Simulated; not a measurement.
## Single-point calculation of ZnSb$_{2}$C

- system: ZnSb$_{2}$C (8 atoms in the cell)
- method: DFT, PBE, plane waves, PAW, no spin polarisation

The structure was built on a prototype by a generator; it need not be a known phase. The geometry comes from this level: r2SCAN (a point of a series of volumes). It belongs to a series of runs on one base structure; here: volume -8%. Figures and captions count atoms from 1; the log counts them from 0 in places.

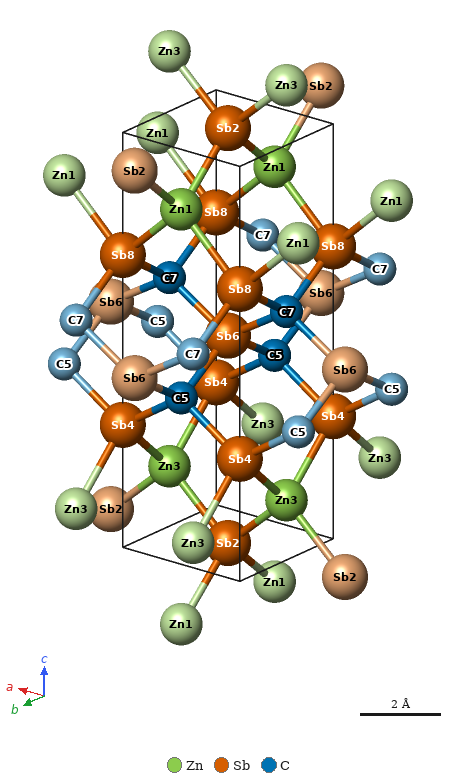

Figure 1. The structure (ball-and-stick view of the cell of the calculation, seen at an oblique angle; neighbours outside the cell are drawn fainter; atoms are numbered from 1 in the order of the input). An atom can appear more than once, as a periodic image. Near neighbours in the periodic cell (some may lie outside the picture): Zn has 4 Sb at 2.49 to 2.54 Å; Sb has 4 Zn at 2.49 Å; Sb has 2 C at 2.23 Å and 2 Zn at 2.54 Å; C has 4 Sb at 2.19 to 2.23 Å; Sb has 4 C at 2.19 Å.

Key numbers

| quantity | value |
| --- | --- |
| outcome | converged |
| space group (tolerance 0.01 Å) | P-4m2 (115) |
| electrons treated | 92 |
| free energy | −33066.7124 eV |
| Fermi energy | 10.726 eV |
| band gap | none (metallic) |
| pressure | 8.80 GPa |
| largest force (length of the vector) | 0.321 eV/Å |
| hardware | 2 threads of Arm Neoverse V1, 24 GiB of memory available, shared host |
| wall time | 3.1 s (CPU time 6 s) |
| peak memory | 0.33 GiB |

Notes

Warnings of the run: the cutoff is below the recommended one.

The input
```yaml
crystal:
  lattice:
    - [3.7805046402, 0.0, 0.0]
    - [0.0, 3.7805046402, 0.0]
    - [0.0, 0.0, 11.250837055]
  atoms:
    - { symbol: Zn, position: [0.5, 0.0, 0.8557296162] }
    - { symbol: Sb, position: [0.5, 0.5, 0.0] }
    - { symbol: Zn, position: [0.0, 0.5, 0.1442703838] }
    - { symbol: Sb, position: [0.0, 0.0, 0.2952199251] }
    - { symbol: C, position: [0.5, 0.0, 0.4011801944] }
    - { symbol: Sb, position: [0.5, 0.5, 0.5] }
    - { symbol: C, position: [0.0, 0.5, 0.5988198056] }
    - { symbol: Sb, position: [0.0, 0.0, 0.7047800749] }
kpoints:
  mp_grid: { grid: [4, 4, 2] }
hamiltonian:
  xc: pbe
scf:
  occupations: { method: fermi_dirac, width: 0.02 }
  n_extra_bands: 6
output:
  forces: true
  stress: true
  eigenvalues: true
basis:
  ecutwfc: 260
```

Command:
```bash
dft run input.yaml --threads 2 --pin off --max-ram 3686MiB --backend cpu --events-out ev --progress --plain --runs-dir out
```

Log
```
Warning: basis.ecutwfc = 260 eV is below the records' recommended 420 eV, and the density's cutoff is lower with it unless basis.ecutrho_ratio is high enough to keep the records' density cutoff: compare with a run at a higher cutoff
scf.n_extra_bands = 6 over 46 filled bands (N_el = 92.0): the run solves 52 bands
Engine: dft, aarch64-unknown-linux-gnu
Pseudopotentials: kind: paw
Pseudopotential: Zn, paw, valence charge 12, recommended cutoff 420 eV (normal), Zn.paw
Pseudopotential: Sb, paw, valence charge 15, recommended cutoff 420 eV (normal), Sb.paw
Pseudopotential: C, paw, valence charge 4, recommended cutoff 420 eV (normal), C.paw
Functional definition: PBE
  parameter kappa = 0.804
  parameter beta = 0.06672455060314922
  exchange = pbe_x(kappa = kappa, mu = beta*pi^2/3)
  correlation = pbe_c(beta = beta)
Crystal: 8 atoms, lattice volume = 160.799 Å³
Basis set: ecut = 260 eV, 1497 PW (Γ), exchange–correlation on 40×40×120 points (8 copies of the dense FFT grid, shifted against one another)
Bands: 52, of which v1, the nominal top of the filled ones, is band 46 counted from 1 (45 counted from 0)
Symmetry: 8 space group operations
Space group: P-4m2 (ITA 115), of the structure as read, at distance tolerance 5.4e-5 Å
k-points: 12 of 32
Non-local potential: Zn, projectors of the file, l = 0: 2, l = 1: 2, l = 2: 3, l = 3: 1
Non-local potential: Sb, projectors of the file, l = 0: 2, l = 1: 2, l = 2: 2, l = 3: 2
Non-local potential: C, projectors of the file, l = 0: 2, l = 1: 2, l = 2: 1
PAW form: soft (Blöchl's): semilocal exchange-correlation on the pseudo side does not see the compensation charge
PAW one-centre angular grid: Zn, 590 points (default); XC on 64 Gauss nodes
PAW one-centre angular grid: Sb, 590 points (default); XC on 64 Gauss nodes
PAW one-centre angular grid: C, 110 points (default); XC on 64 Gauss nodes
Initial density: superposition of atomic densities (neutral atoms: chi_scale 0, normalization atom), corrected by the library's trained network
Initial wavefunctions: pseudopotential atomic-orbital guess
Functional: x = pbe(κ = 0.804, μ = 0.2195149727645171), c = pbe(β = 0.06672455060314922)
SCF iter   1: F=—  HF=-33066.996633 eV  |F-HF|=—  |Δ(HF+E_count)|=         —  Δρ=1.60e-2  dr2=8.41e-1  ethr=1.77e-3  ⟨swp⟩=7.4  Hψ=2632  notcnv=0
preconditioner: auto → LDOS  [metal: Δε(μ)=0.039 eV  Ē_g=8.762 eV  σ=0.020 eV  W_gap=0.42  n_scr=48 (ndim 8)  ℏωp=21.1 eV  f_vac=0.013  D(μ)=5.20/eV (n_scr^D=48)  β→1.0]
SCF iter   2: F=—  HF=-33067.240687 eV  |F-HF|=—  |Δ(HF+E_count)|=   2.44e-1  Δρ=3.42e-2  dr2=1.24e0  ethr=9.14e-4  ⟨swp⟩=2.8  Hψ=1312  notcnv=0  defer=15
SCF iter   3: F=—  HF=-33066.717308 eV  |F-HF|=—  |Δ(HF+E_count)|=   5.23e-1  Δρ=2.25e-3  dr2=3.29e-2  ethr=9.14e-4  ⟨swp⟩=2.0  Hψ=1076  notcnv=0  defer=15
SCF iter   4: F=—  HF=-33066.712616 eV  |F-HF|=—  |Δ(HF+E_count)|=   4.69e-3  Δρ=1.58e-3  dr2=4.18e-3  ethr=3.58e-5  ⟨swp⟩=2.0  Hψ=991  notcnv=0  defer=15
SCF iter   5: F=—  HF=-33066.712386 eV  |F-HF|=—  |Δ(HF+E_count)|=   2.30e-4  Δρ=5.45e-4  dr2=1.31e-3  ethr=4.55e-6  ⟨swp⟩=2.2  Hψ=1039  notcnv=0  defer=15
SCF iter   6: F=—  HF=-33066.712212 eV  |F-HF|=—  |Δ(HF+E_count)|=   1.74e-4  Δρ=1.54e-4  dr2=9.75e-5  ethr=1.42e-6  ⟨swp⟩=2.0  Hψ=1062  notcnv=0  defer=15
SCF iter   7: F=—  HF=-33066.712431 eV  |F-HF|=—  |Δ(HF+E_count)|=   2.19e-4  Δρ=7.09e-5  dr2=1.36e-5  ethr=1.06e-7  ⟨swp⟩=2.0  Hψ=732  notcnv=0  defer=15
SCF iter   8: F=—  HF=-33066.712430 eV  |F-HF|=—  |Δ(HF+E_count)|=   6.28e-7  Δρ=1.71e-5  dr2=8.36e-7  ethr=1.47e-8  ⟨swp⟩=2.1  Hψ=909  notcnv=0  defer=15
SCF iter   9: F=—  HF=-33066.712430 eV  |F-HF|=—  |Δ(HF+E_count)|=   3.89e-8  Δρ=7.04e-6  dr2=1.15e-7  ethr=9.09e-10  ⟨swp⟩=2.0  Hψ=904  notcnv=0  defer=15
SCF iter  10: F=-33066.712430 eV  HF=-33066.712430 eV  |F-HF|=1.48e-8  |Δ(HF+E_count)|=   8.27e-9  Δρ=3.11e-6  dr2=2.50e-8  ethr=1.09e-10  ⟨swp⟩=9.2  Hψ=2401  notcnv=0
SCF 1 converged in 10 iterations: F = -33066.712430 eV  dr2 = 2.50e-8
  greatest PAW one-centre occupation: 1.005 electrons in one spin orbital (limit 2), on the Sb atom at site 5 (counted from 0), in its partial waves of l = 2
```

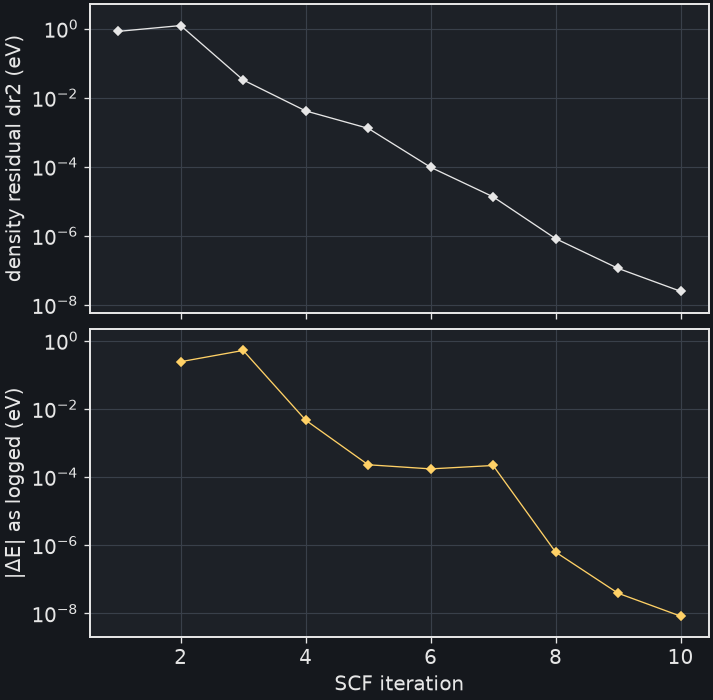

Figure 2. Convergence of the self-consistent field: density residual dr2 and size of the energy change against the SCF iteration. The residual falls almost steadily, with no more than small rises.

```
SCF converged after 10 iterations
Free energy (F): -33066.712430 eV
Harris-Foulkes:  -33066.712430 eV  (|F-HF|=1.48e-8)
Internal energy: -33066.704328 eV  (E = F + TS)
E sigma→0 (E₀):  -33066.708379 eV
Entropy (-TS):   -0.008102 eV (-1.013 meV/atom)
Fermi energy:    10.725591 eV
--- Per-component energies (eV) ---
  E_band       = -568.341779
  E_kinetic    = 1289.620025
  E_local      = -10033.907384  (includes V_loc(G=0)·N_el)
  E_nonlocal   = 2736.753942
  E_hartree    = 4440.025897
  E_xc         = -930.239983
  E_vxc        = -615.876283  (∫ρ·V_xc dr)
  E_paw        = -22169.128339  (= ΣΔE_a)
  E_vpaw       = -2824.920430  (= ΣTr[D̂ρ^β])
  E_aug_tail   = -0.064745  (compensation charges beyond the density's cutoff)
  E_ewald      = -8399.763742
  E_smearing   = -0.008102  (= −TS)
  E_closure    = -0.000000  (closes the sum)
  Σ components = -33066.712430   (vs F -33066.712430, Δ=0.00e0)
--- Forces (eV/Å), atoms counted from 1 ---
  atom   1  Zn    -0.00000000    -0.00000000    -0.20994771
  atom   2  Sb     0.00000000     0.00000000    -0.00000000
  atom   3  Zn    -0.00000000     0.00000000     0.20994771
  atom   4  Sb    -0.00000000    -0.00000000     0.32060234
  atom   5  C      0.00000000     0.00000000    -0.25226181
  atom   6  Sb    -0.00000000    -0.00000000     0.00000000
  atom   7  C      0.00000000     0.00000000     0.25226181
  atom   8  Sb    -0.00000000     0.00000000    -0.32060234
  max |Σ_I F_I| component: 4.50e-16 eV/Å
--- Stress (GPa, compression-positive) ---
        8.617203       0.000000       0.000000
        0.000000       8.617203       0.000000
        0.000000       0.000000       9.162384
  P = ⅓ Tr σ = 8.7989 GPa (87.989 kbar)
--- Band table (eV; the first three rows and the last of 12) ---
  k-point 0: bands = ["-19.5681", "-19.5539", "-19.5539", "-19.5127", "-19.5040", "-19.1530", "-19.1530", "-19.1462", "-19.1437", "-19.1083", "-19.1083", "-19.0883", "-19.0839", "-19.0735", "-19.0631", "-18.3420", "-18.3420", "-18.3361", "-18.2976", "-18.2922", "-4.7198", "-2.8129", "-0.7567", "0.6222", "1.7833", "2.2694", "2.2694", "2.3008", "2.3481", "2.3481", "2.4165", "2.4603", "2.5107", "2.5142", "2.5681", "5.4728", "5.4728", "5.7925", "6.1357", "7.1948", "7.1948", "9.5502", "9.6211", "10.2650", "10.2650", "10.3421", "10.6247", "11.7990", "11.8444", "11.8444", "13.7270", "13.7270"]
  k-point 1: bands = ["-19.5622", "-19.5382", "-19.5382", "-19.5053", "-19.4850", "-19.1418", "-19.1350", "-19.1350", "-19.1289", "-19.0907", "-19.0907", "-19.0844", "-19.0717", "-19.0623", "-19.0441", "-18.3298", "-18.3257", "-18.3257", "-18.2895", "-18.2728", "-4.7173", "-2.8322", "-0.5028", "0.1819", "1.8627", "2.2776", "2.2809", "2.2809", "2.3669", "2.3669", "2.4095", "2.4225", "2.5196", "2.5228", "3.1909", "4.6657", "5.4795", "5.4795", "7.1814", "7.1814", "7.5609", "8.1648", "10.3073", "10.3342", "10.4207", "10.4207", "11.2289", "11.2304", "11.5379", "11.5379", "14.1128", "14.1128"]
  k-point 2: bands = ["-19.5764", "-19.5474", "-19.5445", "-19.5425", "-19.5107", "-19.1589", "-19.1495", "-19.1463", "-19.1431", "-19.1162", "-19.1129", "-19.1013", "-19.0985", "-19.0844", "-19.0707", "-18.3487", "-18.3331", "-18.3322", "-18.3266", "-18.2990", "-4.1744", "-2.4503", "-0.3631", "0.4175", "1.5267", "2.2620", "2.2899", "2.2969", "2.3380", "2.3559", "2.4213", "2.4458", "2.4596", "2.4685", "2.8023", "3.6144", "4.5904", "5.8685", "6.2521", "7.2250", "7.3112", "8.2993", "8.5312", "8.6714", "10.6725", "10.7111", "10.9744", "11.6557", "12.5000", "12.7707", "13.4645", "14.2368"]
  k-point 11: bands = ["-19.5558", "-19.5520", "-19.5520", "-19.5302", "-19.5050", "-19.1469", "-19.1469", "-19.1420", "-19.1414", "-19.1074", "-19.1010", "-19.1010", "-19.0963", "-19.0722", "-19.0718", "-18.3415", "-18.3333", "-18.3333", "-18.3130", "-18.2949", "-1.2188", "-1.2188", "-0.1747", "0.3953", "0.5819", "0.9390", "2.2937", "2.2937", "2.3095", "2.4164", "2.4164", "2.4597", "2.4597", "2.5928", "2.6293", "3.5136", "5.0765", "5.0765", "5.2907", "5.8353", "5.8353", "6.5018", "7.1040", "7.3969", "7.3969", "8.2052", "12.1853", "12.1853", "12.5985", "12.8409", "12.8409", "12.9836"]
```

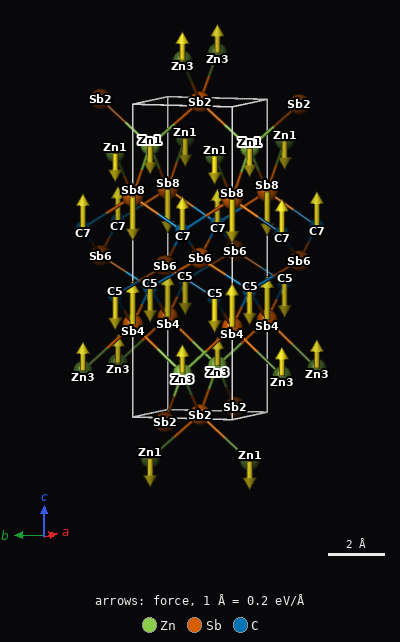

Figure 3. Forces on the atoms as yellow arrows (ball-and-stick view of the cell of the calculation, seen at an oblique angle; neighbours outside the cell are drawn fainter; atoms are numbered from 1 in the order of the input). The largest act on Sb4, Sb8 (0.32 eV/Å); C5, C7 (0.25 eV/Å); Zn1, Zn3 (0.21 eV/Å). The geometry is not a stationary point of this energy.
